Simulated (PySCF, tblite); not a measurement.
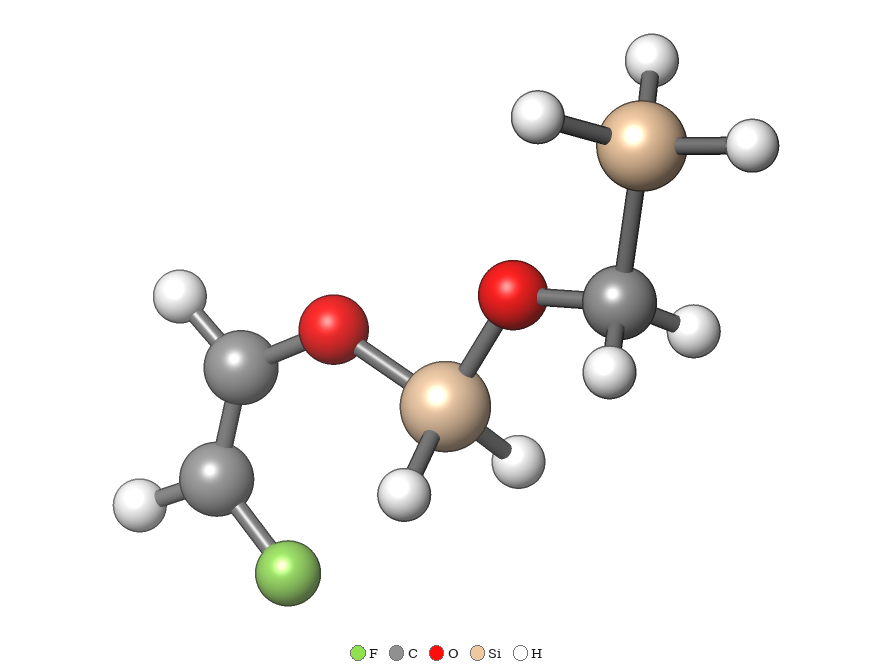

Ball-and-stick drawing of a structure.

The computed structure is the end point of a GFN2-xTB optimisation. A GFN2-xTB frequency run at this geometry shows a minimum.

Identify the structure.

Formula C3H9FO2Si2. Its SMILES string is `F/C=C\O[SiH2]OC[SiH3]`. It has no ring. Among its groups: alkene, C–F bond, Si–H bond, Si–O bond. Coordination: 2 C trigonal planar; 2 O bent; 2 Si tetrahedral; 1 C tetrahedral.

More results for the same structure follow; atom numbers are the same in all pictures, views and colours differ.

### Shape

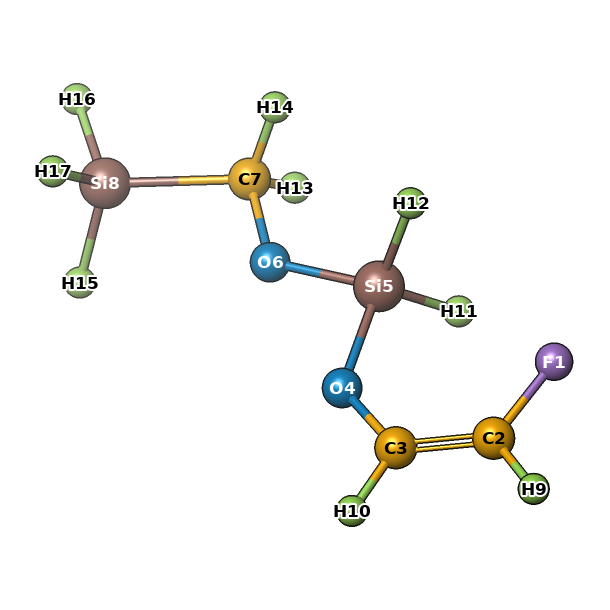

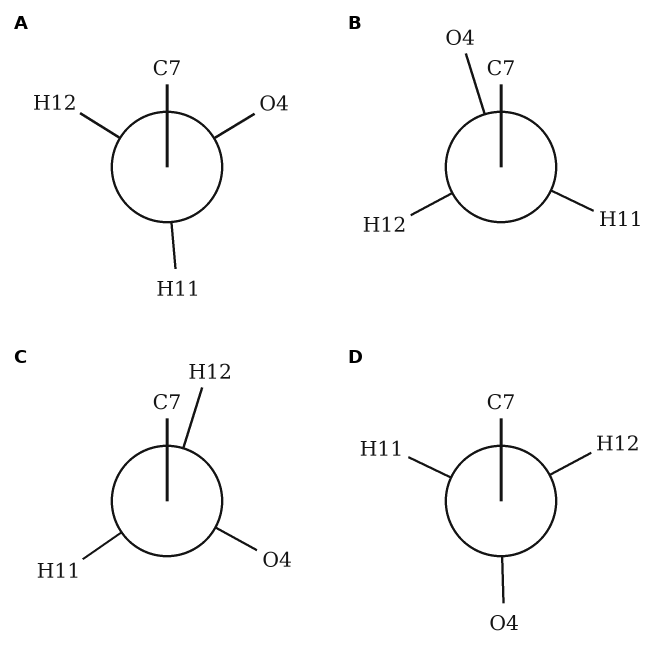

Depth is shown by fading: the farther an atom, the more it takes the colour of the background. Bonds that would overlap in a projection are set slightly apart. A GFN2-xTB frequency run at this geometry shows a minimum.

Question: Which Newman projection shows the view along O6–Si5, with O6 in front?

Answer: D. The torsion angle C7–O6–Si5–O4 is 179°, antiperiplanar (anti).

### Dipole moment

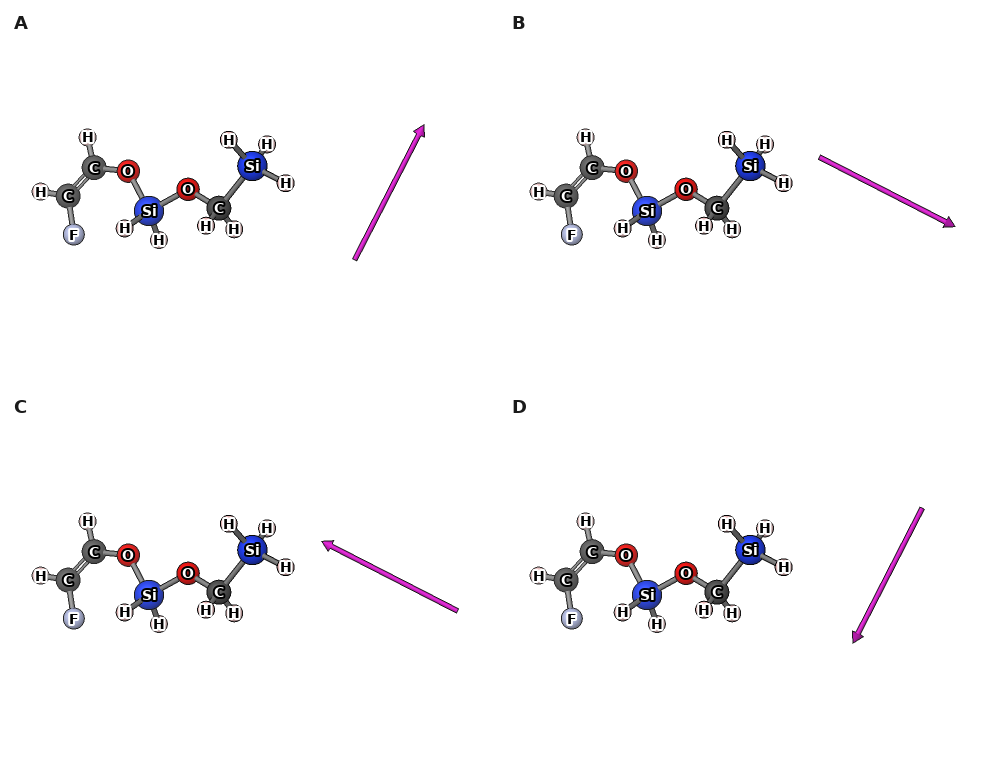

The same molecule four times, each with an arrow. A GFN2-xTB frequency run at this geometry shows a minimum. Level of theory: PBE0/pcSseg-1, gas phase (PySCF 2.14.0).

Question: Which arrow points along the dipole moment, from the negative to the positive end?

Answer: D. The dipole moment is 0.36 D.

### NMR shielding

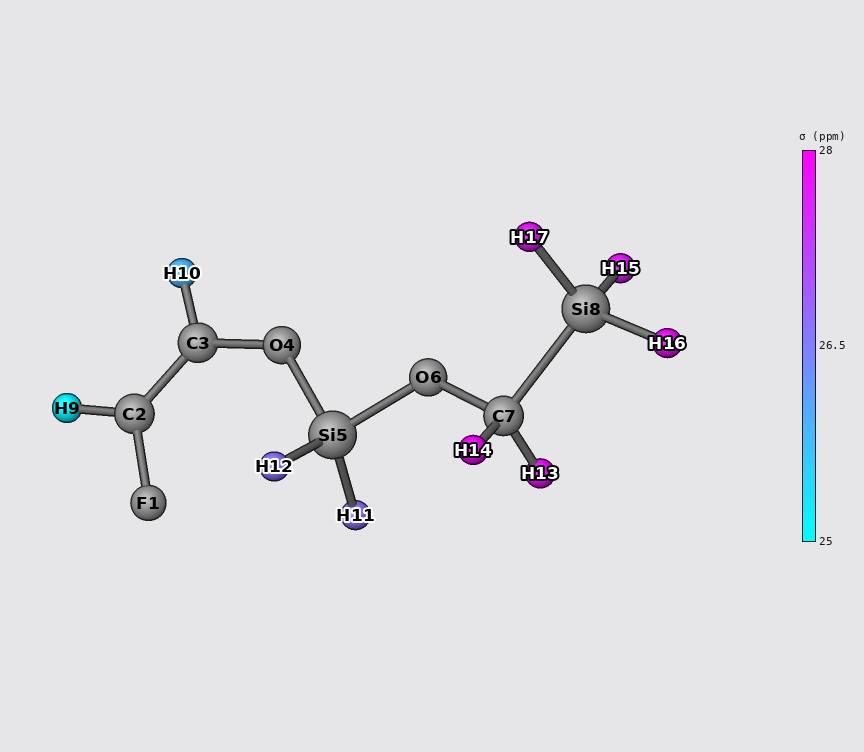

Atoms are coloured by their isotropic NMR shieldings (H only, the others grey). A GFN2-xTB frequency run at this geometry shows a minimum. Level of theory: GIAO PBE0/pcSseg-1 NMR shielding, non-relativistic, gas phase (PySCF 2.14.0).

Question: Which H atom is the most shielded (lowest chemical shift)?

Answer: H14 (27.89 ppm).

Question: Which H atom is the least shielded (highest chemical shift)?

Answer: H9 (25.18 ppm).

Question: How wide is the range of H shifts?

Answer: 2.71 ppm.

Give the isotropic NMR shieldings of the H atoms atom by atom.

```
atom  σ (ppm)
  H9    25.18
 H10    25.83
 H11    26.67
 H12    26.67
 H13    27.83
 H14    27.89
 H15    27.68
 H16    27.84
 H17    27.71
```

### Bond orders

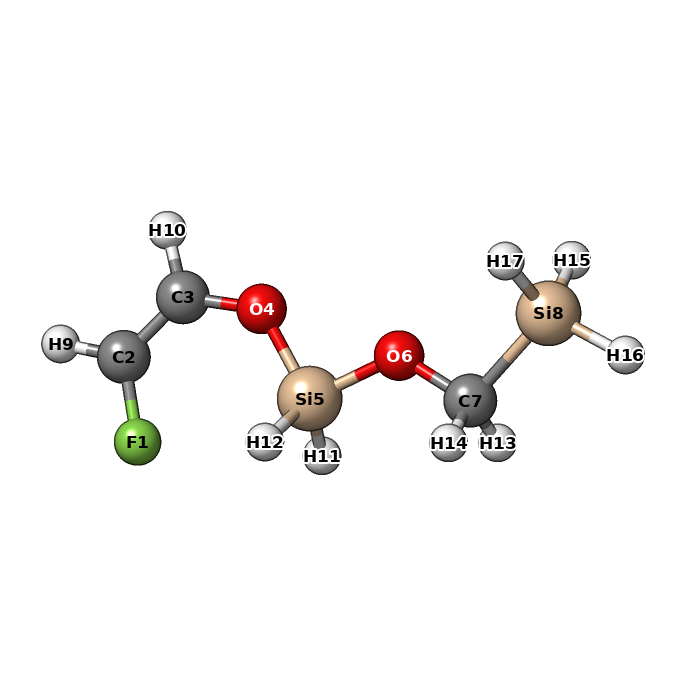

Every bond is drawn as one stick. A GFN2-xTB frequency run at this geometry shows a minimum. Computed with PBE0/pcSseg-1 (PySCF 2.14.0).

Question: Which bond between heavy atoms has the highest Mayer bond order?

Answer: C2–C3, 1.83, at a length of 1.324 Å.

List the Mayer bond orders of F1–C2, C2–C3, C3–O4, O4–Si5, Si5–O6, O6–C7, C7–Si8 (bonds between heavy atoms, one of each equivalent set).

| bond | Mayer order | length (Å) |
| --- | --- | --- |
| F1–C2 | 0.91 | 1.352 |
| C2–C3 | 1.83 | 1.324 |
| C3–O4 | 1.02 | 1.327 |
| O4–Si5 | 0.91 | 1.632 |
| Si5–O6 | 1.00 | 1.611 |
| O6–C7 | 0.85 | 1.409 |
| C7–Si8 | 0.90 | 1.905 |

### Charges

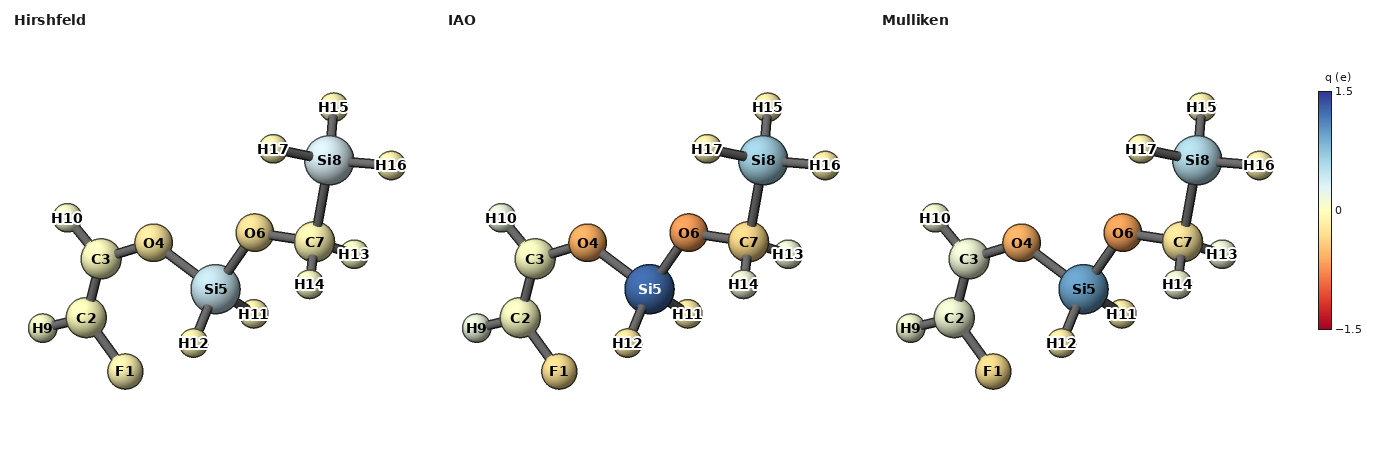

Atomic charges of one calculation by 3 schemes, on one colour scale. A GFN2-xTB frequency run at this geometry shows a minimum. Level of theory: PBE0/pcSseg-1 (PySCF 2.14.0).

Question: On which atom do the schemes disagree most?

Answer: On Si5 (from 0.43 to 1.23 e).

List the charges (e), one line for each set of equivalent atoms.

```json
{"atom": "F1", "Hirshfeld": "−0.08", "IAO": "−0.27", "Mulliken": "−0.29"}
{"atom": "C2", "Hirshfeld": "0.00", "IAO": "0.03", "Mulliken": "0.12"}
{"atom": "C3", "Hirshfeld": "0.01", "IAO": "0.02", "Mulliken": "0.13"}
{"atom": "O4", "Hirshfeld": "−0.19", "IAO": "−0.56", "Mulliken": "−0.56"}
{"atom": "Si5", "Hirshfeld": "0.43", "IAO": "1.23", "Mulliken": "0.95"}
{"atom": "O6", "Hirshfeld": "−0.22", "IAO": "−0.65", "Mulliken": "−0.62"}
{"atom": "C7", "Hirshfeld": "−0.08", "IAO": "−0.33", "Mulliken": "−0.22"}
{"atom": "Si8", "Hirshfeld": "0.32", "IAO": "0.63", "Mulliken": "0.53"}
{"atom": "H9", "Hirshfeld": "0.06", "IAO": "0.17", "Mulliken": "0.11"}
{"atom": "H10", "Hirshfeld": "0.06", "IAO": "0.17", "Mulliken": "0.12"}
{"atom": "H11", "Hirshfeld": "−0.09", "IAO": "−0.17", "Mulliken": "−0.13"}
{"atom": "H12", "Hirshfeld": "−0.09", "IAO": "−0.17", "Mulliken": "−0.13"}
{"atom": "H13", "Hirshfeld": "0.04", "IAO": "0.14", "Mulliken": "0.13"}
{"atom": "H14", "Hirshfeld": "0.04", "IAO": "0.13", "Mulliken": "0.13"}
{"atom": "H15", "Hirshfeld": "−0.07", "IAO": "−0.11", "Mulliken": "−0.08"}
{"atom": "H16", "Hirshfeld": "−0.08", "IAO": "−0.13", "Mulliken": "−0.10"}
{"atom": "H17", "Hirshfeld": "−0.07", "IAO": "−0.11", "Mulliken": "−0.08"}
```

Mulliken values depend strongly on the basis set and can even reverse the polarity of a bond. The geometry is semi-empirical. Around Si such bond lengths and angles can be off by a tenth of an ångström or more and by several degrees, and values that hang on the shape move with them.

Wall-clock with 17 atoms in the input: PBE0/pcSseg-1 NMR shielding in PySCF, 72 s, on one thread of Arm Neoverse N1. The hosts were shared with other jobs, which can slow a run.
